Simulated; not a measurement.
**WH₃ClO₂F₂: molecular dynamics (part 1 of 5)**

WH₃ClO₂F₂, computed with RKS PBE/def2-SVP.

It belongs to a series of runs on one base structure; here: dynamics from the start. Figures and captions count atoms from 1; the log counts them from 0 in places.

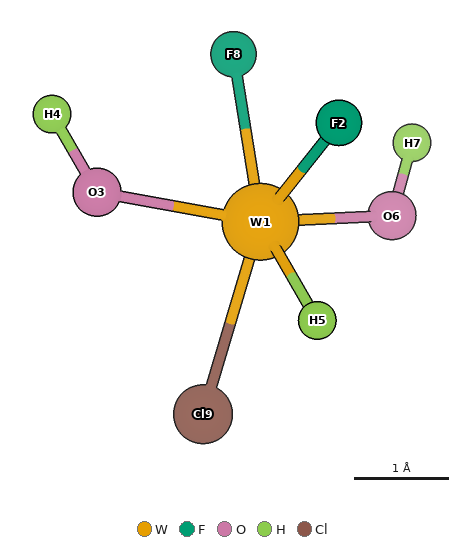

The structure as given in the input (ball-and-stick view, seen at a tilt; atoms are numbered from 1 in the order of the input). Sticks mark near contacts.

**Input**
```yaml
crystal:
  periodic: [false, false, false]
  atoms:
    - { symbol: W, position_ang: [0.01022, 0.111061, -0.055889] }
    - { symbol: F, position_ang: [0.241121, 0.577197, 1.77129] }
    - { symbol: O, position_ang: [1.776453, -0.440395, -0.342104] }
    - { symbol: H, position_ang: [2.145976, -1.286309, -0.01813] }
    - { symbol: H, position_ang: [0.160149, 1.82312, 0.038084] }
    - { symbol: O, position_ang: [-1.842973, -0.139429, 0.035662] }
    - { symbol: H, position_ang: [-2.271892, -0.919153, 0.442023] }
    - { symbol: F, position_ang: [-0.052904, -1.679182, 0.768029] }
    - { symbol: Cl, position_ang: [-0.166149, 0.74489, -2.254965] }
basis:
  gaussian: { orbitals: def2-SVP }
hamiltonian:
  xc: pbe
md:
  timestep: 0.5
  n_steps: 150
  ensemble: nvt_langevin
  temperature: 1000.0
  initial_velocities: maxwell_boltzmann
  seed: 975788
  friction: 0.01
```

Hardware: 2 threads of Arm Neoverse V2, 24 GiB of memory available, shared host.

Launched with:
```bash
dft run input.yaml --threads 2 --pin off --max-ram 3072MiB --backend cpu --events-out ev --progress --plain --runs-dir out
```

**Output**
```
Engine: dft, aarch64-unknown-linux-gnu
Functional definition: PBE
  parameter kappa = 0.804
  parameter beta = 0.06672455060314922
  exchange = pbe_x(kappa = kappa, mu = beta*pi^2/3)
  correlation = pbe_c(beta = beta)
1258 factors; their error is unknown
mean field evaluation 1: about -23890.1755 eV, gradient 9.3e1 eV
mean field evaluation 2: about -23653.4808 eV, gradient 3.1e2 eV
mean field evaluation 4: about -23903.0012 eV, gradient 3.6e1 eV
mean field evaluation 8: about -23905.6949 eV, gradient 2.8e-1 eV
mean field evaluation 16: about -23905.6271 eV, gradient 2.5e-2 eV
mean field -23905.62711157 eV, -878.5155925342 hartree, gradient 1.9e-5 eV, S^2 0.000000; 0 other end points of the search recorded, 0 dependent functions left out
the calculation of the forces begins
reference -23905.62718217 eV, -878.5155951286 hartree; 34, 34 occupied and 87, 87 virtual orbitals, 1258 factors
md step     0: t =     0.00 fs  T =   888.9 K  F+E_penalty+E_count = -23905.62711157 eV  E_kin = 1.034080 eV  (35 SCF iters)
these checks for a lower state are left out or cut short: starts, cluster_reference, orbital_swaps, neighbouring_geometries, increment
1258 factors; their error is unknown
mean field -23905.62188248 eV, -878.5154003685 hartree, gradient 1.1e-5 eV, S^2 0.000000; 0 other end points of the search recorded, 0 dependent functions left out
the calculation of the forces begins
reference -23905.62195311 eV, -878.5154029643 hartree; 34, 34 occupied and 87, 87 virtual orbitals, 1258 factors
md step     1: t =     0.50 fs  T =   892.6 K  F+E_penalty+E_count = -23905.62188248 eV  E_kin = 1.038387 eV  (34 SCF iters)
[... from here on the SCF iterations and repeated set-up lines of each step are left out, up to the last step ...]
md step     2: t =     1.00 fs  T =   924.6 K  F+E_penalty+E_count = -23905.60699333 eV  E_kin = 1.075568 eV  (34 SCF iters)
md step     3: t =     1.50 fs  T =   984.6 K  F+E_penalty+E_count = -23905.58311340 eV  E_kin = 1.145482 eV  (34 SCF iters)
md step     4: t =     2.00 fs  T =   971.9 K  F+E_penalty+E_count = -23905.55105318 eV  E_kin = 1.130622 eV  (34 SCF iters)
md step     5: t =     2.50 fs  T =   932.8 K  F+E_penalty+E_count = -23905.51311462 eV  E_kin = 1.085210 eV  (33 SCF iters)
md step     6: t =     3.00 fs  T =   830.2 K  F+E_penalty+E_count = -23905.47475224 eV  E_kin = 0.965854 eV  (34 SCF iters)
md step     7: t =     3.50 fs  T =   791.7 K  F+E_penalty+E_count = -23905.43857684 eV  E_kin = 0.921044 eV  (33 SCF iters)
md step     8: t =     4.00 fs  T =   761.5 K  F+E_penalty+E_count = -23905.39916761 eV  E_kin = 0.885868 eV  (34 SCF iters)
md step     9: t =     4.50 fs  T =   734.4 K  F+E_penalty+E_count = -23905.35154643 eV  E_kin = 0.854311 eV  (34 SCF iters)
md step    10: t =     5.00 fs  T =   694.7 K  F+E_penalty+E_count = -23905.29378078 eV  E_kin = 0.808201 eV  (34 SCF iters)
md step    11: t =     5.50 fs  T =   733.1 K  F+E_penalty+E_count = -23905.22782751 eV  E_kin = 0.852811 eV  (34 SCF iters)
md step    12: t =     6.00 fs  T =   662.5 K  F+E_penalty+E_count = -23905.16233696 eV  E_kin = 0.770732 eV  (34 SCF iters)
md step    13: t =     6.50 fs  T =   645.7 K  F+E_penalty+E_count = -23905.10696924 eV  E_kin = 0.751183 eV  (34 SCF iters)
md step    14: t =     7.00 fs  T =   658.9 K  F+E_penalty+E_count = -23905.05844939 eV  E_kin = 0.766477 eV  (34 SCF iters)
md step    15: t =     7.50 fs  T =   676.5 K  F+E_penalty+E_count = -23905.01489734 eV  E_kin = 0.787015 eV  (33 SCF iters)
md step    16: t =     8.00 fs  T =   654.4 K  F+E_penalty+E_count = -23904.97873334 eV  E_kin = 0.761290 eV  (34 SCF iters)
md step    17: t =     8.50 fs  T =   639.9 K  F+E_penalty+E_count = -23904.94555662 eV  E_kin = 0.744374 eV  (34 SCF iters)
md step    18: t =     9.00 fs  T =   632.0 K  F+E_penalty+E_count = -23904.91044467 eV  E_kin = 0.735257 eV  (35 SCF iters)
md step    19: t =     9.50 fs  T =   596.6 K  F+E_penalty+E_count = -23904.87447689 eV  E_kin = 0.694040 eV  (35 SCF iters)
md step    20: t =    10.00 fs  T =   551.1 K  F+E_penalty+E_count = -23904.84056044 eV  E_kin = 0.641104 eV  (35 SCF iters)
md step    21: t =    10.50 fs  T =   573.1 K  F+E_penalty+E_count = -23904.81306577 eV  E_kin = 0.666699 eV  (34 SCF iters)
md step    22: t =    11.00 fs  T =   517.3 K  F+E_penalty+E_count = -23904.79580860 eV  E_kin = 0.601793 eV  (33 SCF iters)
md step    23: t =    11.50 fs  T =   480.1 K  F+E_penalty+E_count = -23904.79540060 eV  E_kin = 0.558502 eV  (34 SCF iters)
md step    24: t =    12.00 fs  T =   523.3 K  F+E_penalty+E_count = -23904.81440918 eV  E_kin = 0.608794 eV  (34 SCF iters)
md step    25: t =    12.50 fs  T =   579.9 K  F+E_penalty+E_count = -23904.84775928 eV  E_kin = 0.674643 eV  (34 SCF iters)
md step    26: t =    13.00 fs  T =   620.0 K  F+E_penalty+E_count = -23904.88353562 eV  E_kin = 0.721236 eV  (34 SCF iters)
md step    27: t =    13.50 fs  T =   688.4 K  F+E_penalty+E_count = -23904.91153629 eV  E_kin = 0.800901 eV  (34 SCF iters)
md step    28: t =    14.00 fs  T =   677.9 K  F+E_penalty+E_count = -23904.93242535 eV  E_kin = 0.788581 eV  (34 SCF iters)
md step    29: t =    14.50 fs  T =   724.4 K  F+E_penalty+E_count = -23904.95027452 eV  E_kin = 0.842750 eV  (34 SCF iters)
md step    30: t =    15.00 fs  T =   739.3 K  F+E_penalty+E_count = -23904.97038968 eV  E_kin = 0.860016 eV  (34 SCF iters)
md step    31: t =    15.50 fs  T =   777.3 K  F+E_penalty+E_count = -23904.99744874 eV  E_kin = 0.904226 eV  (34 SCF iters)
md step    32: t =    16.00 fs  T =   784.0 K  F+E_penalty+E_count = -23905.03435826 eV  E_kin = 0.912062 eV  (34 SCF iters)
md step    33: t =    16.50 fs  T =   814.2 K  F+E_penalty+E_count = -23905.07475667 eV  E_kin = 0.947199 eV  (34 SCF iters)
md step    34: t =    17.00 fs  T =   864.3 K  F+E_penalty+E_count = -23905.10980456 eV  E_kin = 1.005422 eV  (35 SCF iters)
md step    35: t =    17.50 fs  T =   930.0 K  F+E_penalty+E_count = -23905.13523609 eV  E_kin = 1.081852 eV  (34 SCF iters)
md step    36: t =    18.00 fs  T =  1000.9 K  F+E_penalty+E_count = -23905.14945786 eV  E_kin = 1.164419 eV  (34 SCF iters)
md step    37: t =    18.50 fs  T =  1017.7 K  F+E_penalty+E_count = -23905.15194265 eV  E_kin = 1.183913 eV  (34 SCF iters)
md step    38: t =    19.00 fs  T =  1021.0 K  F+E_penalty+E_count = -23905.14787207 eV  E_kin = 1.187761 eV  (34 SCF iters)
md step    39: t =    19.50 fs  T =  1053.3 K  F+E_penalty+E_count = -23905.14439029 eV  E_kin = 1.225319 eV  (34 SCF iters)
md step    40: t =    20.00 fs  T =  1101.6 K  F+E_penalty+E_count = -23905.14714041 eV  E_kin = 1.281562 eV  (34 SCF iters)
md step    41: t =    20.50 fs  T =  1169.3 K  F+E_penalty+E_count = -23905.15003295 eV  E_kin = 1.360253 eV  (36 SCF iters)
md step    42: t =    21.00 fs  T =  1154.8 K  F+E_penalty+E_count = -23905.15108582 eV  E_kin = 1.343449 eV  (35 SCF iters)
md step    43: t =    21.50 fs  T =  1195.5 K  F+E_penalty+E_count = -23905.15186456 eV  E_kin = 1.390738 eV  (34 SCF iters)
md step    44: t =    22.00 fs  T =  1167.0 K  F+E_penalty+E_count = -23905.14258392 eV  E_kin = 1.357622 eV  (35 SCF iters)
md step    45: t =    22.50 fs  T =  1166.0 K  F+E_penalty+E_count = -23905.11739234 eV  E_kin = 1.356435 eV  (35 SCF iters)
md step    46: t =    23.00 fs  T =  1171.9 K  F+E_penalty+E_count = -23905.07960095 eV  E_kin = 1.363332 eV  (35 SCF iters)
md step    47: t =    23.50 fs  T =  1214.6 K  F+E_penalty+E_count = -23905.03816480 eV  E_kin = 1.412935 eV  (35 SCF iters)
md step    48: t =    24.00 fs  T =  1086.6 K  F+E_penalty+E_count = -23905.00085284 eV  E_kin = 1.264107 eV  (35 SCF iters)
md step    49: t =    24.50 fs  T =  1052.7 K  F+E_penalty+E_count = -23904.97405616 eV  E_kin = 1.224675 eV  (35 SCF iters)
md step    50: t =    25.00 fs  T =  1104.9 K  F+E_penalty+E_count = -23904.96341760 eV  E_kin = 1.285392 eV  (35 SCF iters)
md step    51: t =    25.50 fs  T =  1160.3 K  F+E_penalty+E_count = -23904.95981594 eV  E_kin = 1.349773 eV  (34 SCF iters)
md step    52: t =    26.00 fs  T =  1172.1 K  F+E_penalty+E_count = -23904.94672103 eV  E_kin = 1.363508 eV  (34 SCF iters)
md step    53: t =    26.50 fs  T =  1202.4 K  F+E_penalty+E_count = -23904.92107299 eV  E_kin = 1.398800 eV  (34 SCF iters)
md step    54: t =    27.00 fs  T =  1185.9 K  F+E_penalty+E_count = -23904.88676081 eV  E_kin = 1.379554 eV  (34 SCF iters)
md step    55: t =    27.50 fs  T =  1214.7 K  F+E_penalty+E_count = -23904.84404055 eV  E_kin = 1.413117 eV  (35 SCF iters)
md step    56: t =    28.00 fs  T =  1209.1 K  F+E_penalty+E_count = -23904.79935619 eV  E_kin = 1.406622 eV  (35 SCF iters)
md step    57: t =    28.50 fs  T =  1107.9 K  F+E_penalty+E_count = -23904.76883872 eV  E_kin = 1.288869 eV  (35 SCF iters)
md step    58: t =    29.00 fs  T =  1052.7 K  F+E_penalty+E_count = -23904.78131600 eV  E_kin = 1.224701 eV  (35 SCF iters)
md step    59: t =    29.50 fs  T =  1138.8 K  F+E_penalty+E_count = -23904.84640777 eV  E_kin = 1.324819 eV  (34 SCF iters)
md step    60: t =    30.00 fs  T =  1186.0 K  F+E_penalty+E_count = -23904.94278037 eV  E_kin = 1.379685 eV  (34 SCF iters)
md step    61: t =    30.50 fs  T =  1192.5 K  F+E_penalty+E_count = -23905.03262512 eV  E_kin = 1.387244 eV  (34 SCF iters)
md step    62: t =    31.00 fs  T =  1280.5 K  F+E_penalty+E_count = -23905.09078786 eV  E_kin = 1.489694 eV  (35 SCF iters)
md step    63: t =    31.50 fs  T =  1298.1 K  F+E_penalty+E_count = -23905.10765253 eV  E_kin = 1.510095 eV  (35 SCF iters)
md step    64: t =    32.00 fs  T =  1239.7 K  F+E_penalty+E_count = -23905.08887843 eV  E_kin = 1.442160 eV  (34 SCF iters)
md step    65: t =    32.50 fs  T =  1246.9 K  F+E_penalty+E_count = -23905.05508660 eV  E_kin = 1.450588 eV  (35 SCF iters)
md step    66: t =    33.00 fs  T =  1217.7 K  F+E_penalty+E_count = -23905.03313378 eV  E_kin = 1.416610 eV  (34 SCF iters)
md step    67: t =    33.50 fs  T =  1257.6 K  F+E_penalty+E_count = -23905.04124272 eV  E_kin = 1.463072 eV  (34 SCF iters)
md step    68: t =    34.00 fs  T =  1271.5 K  F+E_penalty+E_count = -23905.06470328 eV  E_kin = 1.479168 eV  (35 SCF iters)
md step    69: t =    34.50 fs  T =  1256.8 K  F+E_penalty+E_count = -23905.08239378 eV  E_kin = 1.462062 eV  (34 SCF iters)
md step    70: t =    35.00 fs  T =  1220.0 K  F+E_penalty+E_count = -23905.08031562 eV  E_kin = 1.419282 eV  (34 SCF iters)
md step    71: t =    35.50 fs  T =  1182.5 K  F+E_penalty+E_count = -23905.05096589 eV  E_kin = 1.375618 eV  (33 SCF iters)
md step    72: t =    36.00 fs  T =  1165.0 K  F+E_penalty+E_count = -23904.99968371 eV  E_kin = 1.355304 eV  (34 SCF iters)
md step    73: t =    36.50 fs  T =  1155.5 K  F+E_penalty+E_count = -23904.93078147 eV  E_kin = 1.344191 eV  (34 SCF iters)
md step    74: t =    37.00 fs  T =  1080.0 K  F+E_penalty+E_count = -23904.84897382 eV  E_kin = 1.256356 eV  (34 SCF iters)
md step    75: t =    37.50 fs  T =   996.0 K  F+E_penalty+E_count = -23904.77796463 eV  E_kin = 1.158684 eV  (34 SCF iters)
md step    76: t =    38.00 fs  T =   952.0 K  F+E_penalty+E_count = -23904.74800481 eV  E_kin = 1.107539 eV  (35 SCF iters)
md step    77: t =    38.50 fs  T =   957.8 K  F+E_penalty+E_count = -23904.76283284 eV  E_kin = 1.114201 eV  (35 SCF iters)
md step    78: t =    39.00 fs  T =   934.9 K  F+E_penalty+E_count = -23904.80202249 eV  E_kin = 1.087631 eV  (35 SCF iters)
md step    79: t =    39.50 fs  T =  1002.4 K  F+E_penalty+E_count = -23904.84465120 eV  E_kin = 1.166187 eV  (35 SCF iters)
md step    80: t =    40.00 fs  T =  1043.5 K  F+E_penalty+E_count = -23904.86298356 eV  E_kin = 1.213975 eV  (35 SCF iters)
md step    81: t =    40.50 fs  T =  1078.1 K  F+E_penalty+E_count = -23904.84407344 eV  E_kin = 1.254145 eV  (35 SCF iters)
md step    82: t =    41.00 fs  T =  1019.2 K  F+E_penalty+E_count = -23904.79506457 eV  E_kin = 1.185645 eV  (35 SCF iters)
md step    83: t =    41.50 fs  T =  1052.5 K  F+E_penalty+E_count = -23904.73231162 eV  E_kin = 1.224430 eV  (36 SCF iters)
md step    84: t =    42.00 fs  T =  1004.0 K  F+E_penalty+E_count = -23904.68298873 eV  E_kin = 1.167964 eV  (34 SCF iters)
md step    85: t =    42.50 fs  T =  1022.4 K  F+E_penalty+E_count = -23904.66135823 eV  E_kin = 1.189378 eV  (34 SCF iters)
md step    86: t =    43.00 fs  T =  1001.5 K  F+E_penalty+E_count = -23904.66854562 eV  E_kin = 1.165044 eV  (35 SCF iters)
md step    87: t =    43.50 fs  T =  1088.3 K  F+E_penalty+E_count = -23904.69281875 eV  E_kin = 1.266048 eV  (35 SCF iters)
md step    88: t =    44.00 fs  T =  1068.3 K  F+E_penalty+E_count = -23904.72330186 eV  E_kin = 1.242789 eV  (35 SCF iters)
md step    89: t =    44.50 fs  T =  1112.5 K  F+E_penalty+E_count = -23904.74828128 eV  E_kin = 1.294236 eV  (35 SCF iters)
md step    90: t =    45.00 fs  T =  1090.9 K  F+E_penalty+E_count = -23904.75547702 eV  E_kin = 1.269107 eV  (35 SCF iters)
md step    91: t =    45.50 fs  T =  1024.2 K  F+E_penalty+E_count = -23904.74574410 eV  E_kin = 1.191468 eV  (35 SCF iters)
md step    92: t =    46.00 fs  T =   964.2 K  F+E_penalty+E_count = -23904.71600739 eV  E_kin = 1.121734 eV  (33 SCF iters)
md step    93: t =    46.50 fs  T =   960.6 K  F+E_penalty+E_count = -23904.66324691 eV  E_kin = 1.117550 eV  (34 SCF iters)
md step    94: t =    47.00 fs  T =   960.9 K  F+E_penalty+E_count = -23904.60637613 eV  E_kin = 1.117906 eV  (34 SCF iters)
md step    95: t =    47.50 fs  T =   945.0 K  F+E_penalty+E_count = -23904.57381917 eV  E_kin = 1.099388 eV  (34 SCF iters)
md step    96: t =    48.00 fs  T =   944.4 K  F+E_penalty+E_count = -23904.58487278 eV  E_kin = 1.098682 eV  (34 SCF iters)
md step    97: t =    48.50 fs  T =  1070.8 K  F+E_penalty+E_count = -23904.63620316 eV  E_kin = 1.245665 eV  (35 SCF iters)
md step    98: t =    49.00 fs  T =  1155.5 K  F+E_penalty+E_count = -23904.69188332 eV  E_kin = 1.344263 eV  (34 SCF iters)
md step    99: t =    49.50 fs  T =  1159.9 K  F+E_penalty+E_count = -23904.71029840 eV  E_kin = 1.349303 eV  (34 SCF iters)
md step   100: t =    50.00 fs  T =  1197.6 K  F+E_penalty+E_count = -23904.67577617 eV  E_kin = 1.393204 eV  (34 SCF iters)
md step   101: t =    50.50 fs  T =  1075.3 K  F+E_penalty+E_count = -23904.60259654 eV  E_kin = 1.250953 eV  (33 SCF iters)
md step   102: t =    51.00 fs  T =  1006.9 K  F+E_penalty+E_count = -23904.52312227 eV  E_kin = 1.171415 eV  (34 SCF iters)
md step   103: t =    51.50 fs  T =  1018.8 K  F+E_penalty+E_count = -23904.45919786 eV  E_kin = 1.185241 eV  (34 SCF iters)
md step   104: t =    52.00 fs  T =   953.4 K  F+E_penalty+E_count = -23904.41726938 eV  E_kin = 1.109150 eV  (34 SCF iters)
md step   105: t =    52.50 fs  T =   967.1 K  F+E_penalty+E_count = -23904.39975640 eV  E_kin = 1.125075 eV  (35 SCF iters)
md step   106: t =    53.00 fs  T =   947.6 K  F+E_penalty+E_count = -23904.39284522 eV  E_kin = 1.102347 eV  (34 SCF iters)
md step   107: t =    53.50 fs  T =   874.3 K  F+E_penalty+E_count = -23904.39009624 eV  E_kin = 1.017095 eV  (34 SCF iters)
md step   108: t =    54.00 fs  T =   845.2 K  F+E_penalty+E_count = -23904.38193233 eV  E_kin = 0.983221 eV  (35 SCF iters)
md step   109: t =    54.50 fs  T =   816.3 K  F+E_penalty+E_count = -23904.35456564 eV  E_kin = 0.949616 eV  (35 SCF iters)
md step   110: t =    55.00 fs  T =   793.2 K  F+E_penalty+E_count = -23904.30484933 eV  E_kin = 0.922711 eV  (35 SCF iters)
md step   111: t =    55.50 fs  T =   709.6 K  F+E_penalty+E_count = -23904.23649930 eV  E_kin = 0.825463 eV  (36 SCF iters)
md step   112: t =    56.00 fs  T =   660.2 K  F+E_penalty+E_count = -23904.16578270 eV  E_kin = 0.767995 eV  (36 SCF iters)
md step   113: t =    56.50 fs  T =   601.2 K  F+E_penalty+E_count = -23904.12351018 eV  E_kin = 0.699377 eV  (35 SCF iters)
md step   114: t =    57.00 fs  T =   618.8 K  F+E_penalty+E_count = -23904.12874211 eV  E_kin = 0.719839 eV  (35 SCF iters)
md step   115: t =    57.50 fs  T =   678.7 K  F+E_penalty+E_count = -23904.17175779 eV  E_kin = 0.789523 eV  (35 SCF iters)
md step   116: t =    58.00 fs  T =   684.3 K  F+E_penalty+E_count = -23904.23286361 eV  E_kin = 0.796129 eV  (35 SCF iters)
md step   117: t =    58.50 fs  T =   762.3 K  F+E_penalty+E_count = -23904.28545788 eV  E_kin = 0.886824 eV  (35 SCF iters)
md step   118: t =    59.00 fs  T =   760.9 K  F+E_penalty+E_count = -23904.31160557 eV  E_kin = 0.885202 eV  (35 SCF iters)
md step   119: t =    59.50 fs  T =   745.5 K  F+E_penalty+E_count = -23904.31874472 eV  E_kin = 0.867213 eV  (35 SCF iters)
md step   120: t =    60.00 fs  T =   799.5 K  F+E_penalty+E_count = -23904.32264295 eV  E_kin = 0.930113 eV  (35 SCF iters)
md step   121: t =    60.50 fs  T =   829.8 K  F+E_penalty+E_count = -23904.32970533 eV  E_kin = 0.965330 eV  (35 SCF iters)
md step   122: t =    61.00 fs  T =   839.7 K  F+E_penalty+E_count = -23904.34949927 eV  E_kin = 0.976801 eV  (34 SCF iters)
md step   123: t =    61.50 fs  T =   901.3 K  F+E_penalty+E_count = -23904.39904243 eV  E_kin = 1.048486 eV  (34 SCF iters)
md step   124: t =    62.00 fs  T =   957.1 K  F+E_penalty+E_count = -23904.47543709 eV  E_kin = 1.113380 eV  (34 SCF iters)
md step   125: t =    62.50 fs  T =   976.1 K  F+E_penalty+E_count = -23904.56301431 eV  E_kin = 1.135560 eV  (33 SCF iters)
md step   126: t =    63.00 fs  T =  1091.9 K  F+E_penalty+E_count = -23904.65753359 eV  E_kin = 1.270287 eV  (35 SCF iters)
md step   127: t =    63.50 fs  T =  1144.5 K  F+E_penalty+E_count = -23904.74657126 eV  E_kin = 1.331417 eV  (34 SCF iters)
md step   128: t =    64.00 fs  T =  1206.1 K  F+E_penalty+E_count = -23904.80732965 eV  E_kin = 1.403077 eV  (34 SCF iters)
md step   129: t =    64.50 fs  T =  1160.9 K  F+E_penalty+E_count = -23904.82375436 eV  E_kin = 1.350489 eV  (34 SCF iters)
md step   130: t =    65.00 fs  T =  1146.8 K  F+E_penalty+E_count = -23904.79758586 eV  E_kin = 1.334070 eV  (34 SCF iters)
md step   131: t =    65.50 fs  T =  1112.9 K  F+E_penalty+E_count = -23904.76134865 eV  E_kin = 1.294683 eV  (34 SCF iters)
md step   132: t =    66.00 fs  T =  1110.4 K  F+E_penalty+E_count = -23904.76079215 eV  E_kin = 1.291786 eV  (34 SCF iters)
md step   133: t =    66.50 fs  T =  1151.4 K  F+E_penalty+E_count = -23904.80315443 eV  E_kin = 1.339426 eV  (34 SCF iters)
md step   134: t =    67.00 fs  T =  1168.3 K  F+E_penalty+E_count = -23904.85808807 eV  E_kin = 1.359148 eV  (33 SCF iters)
md step   135: t =    67.50 fs  T =  1293.0 K  F+E_penalty+E_count = -23904.88990471 eV  E_kin = 1.504157 eV  (34 SCF iters)
md step   136: t =    68.00 fs  T =  1267.7 K  F+E_penalty+E_count = -23904.87789603 eV  E_kin = 1.474781 eV  (34 SCF iters)
md step   137: t =    68.50 fs  T =  1202.1 K  F+E_penalty+E_count = -23904.82793750 eV  E_kin = 1.398415 eV  (34 SCF iters)
md step   138: t =    69.00 fs  T =  1107.1 K  F+E_penalty+E_count = -23904.76328840 eV  E_kin = 1.287937 eV  (34 SCF iters)
md step   139: t =    69.50 fs  T =  1028.3 K  F+E_penalty+E_count = -23904.70408854 eV  E_kin = 1.196215 eV  (34 SCF iters)
md step   140: t =    70.00 fs  T =   968.8 K  F+E_penalty+E_count = -23904.65415059 eV  E_kin = 1.126988 eV  (35 SCF iters)
md step   141: t =    70.50 fs  T =   929.0 K  F+E_penalty+E_count = -23904.61757341 eV  E_kin = 1.080690 eV  (35 SCF iters)
md step   142: t =    71.00 fs  T =   919.4 K  F+E_penalty+E_count = -23904.60088248 eV  E_kin = 1.069539 eV  (35 SCF iters)
md step   143: t =    71.50 fs  T =   904.0 K  F+E_penalty+E_count = -23904.60043317 eV  E_kin = 1.051608 eV  (37 SCF iters)
md step   144: t =    72.00 fs  T =   884.5 K  F+E_penalty+E_count = -23904.61469484 eV  E_kin = 1.029012 eV  (36 SCF iters)
md step   145: t =    72.50 fs  T =   882.6 K  F+E_penalty+E_count = -23904.62584832 eV  E_kin = 1.026749 eV  (36 SCF iters)
md step   146: t =    73.00 fs  T =   906.9 K  F+E_penalty+E_count = -23904.61234174 eV  E_kin = 1.054993 eV  (36 SCF iters)
md step   147: t =    73.50 fs  T =   813.4 K  F+E_penalty+E_count = -23904.56568037 eV  E_kin = 0.946261 eV  (35 SCF iters)
md step   148: t =    74.00 fs  T =   755.3 K  F+E_penalty+E_count = -23904.49530111 eV  E_kin = 0.878705 eV  (36 SCF iters)
```

The PBE/def2-SVP dynamics run behind this (9 atoms in its input) needed 6.5 min on 2 threads of Arm Neoverse V2. The machine was shared with other jobs. The program was a development build.
